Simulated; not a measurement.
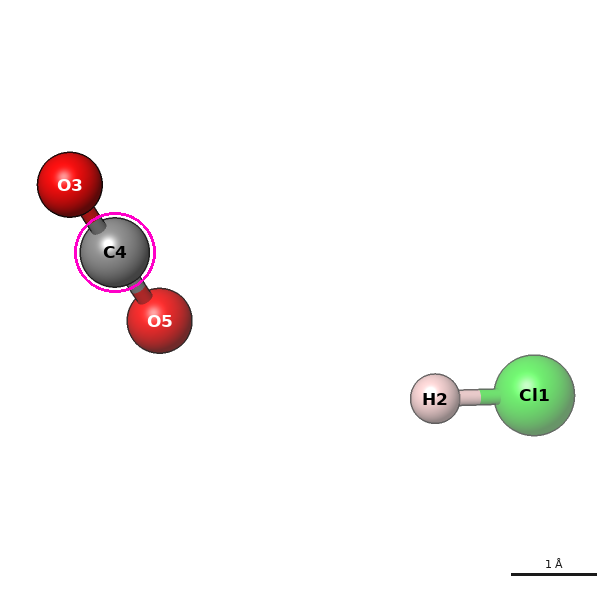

Source: calculation with the program.

Orthographic view. Distant atoms are faded towards the background colour. Geometry: a pair of rigid molecules at a changed separation.

Q: Name the neighbours of the circled atom.

A: The circled atom is C4; it is bonded to O3, O5.

Q: Which two atoms are farthest apart in space?

A: Cl1 and O3, 7.10 Å.

Q: Which atom is nearest the viewer?

A: O3, 1.8 Å in front of the mean position.

Q: Which atom is farthest from the viewer?

A: Cl1, 2.0 Å behind the mean position.

Cost: the PBE-D4/def2-TZVPPD run behind this (5 atoms in its input) needed 1.4 s of wall time on 2 threads of Arm Neoverse V1. The host was shared with other jobs. The program was a development build.
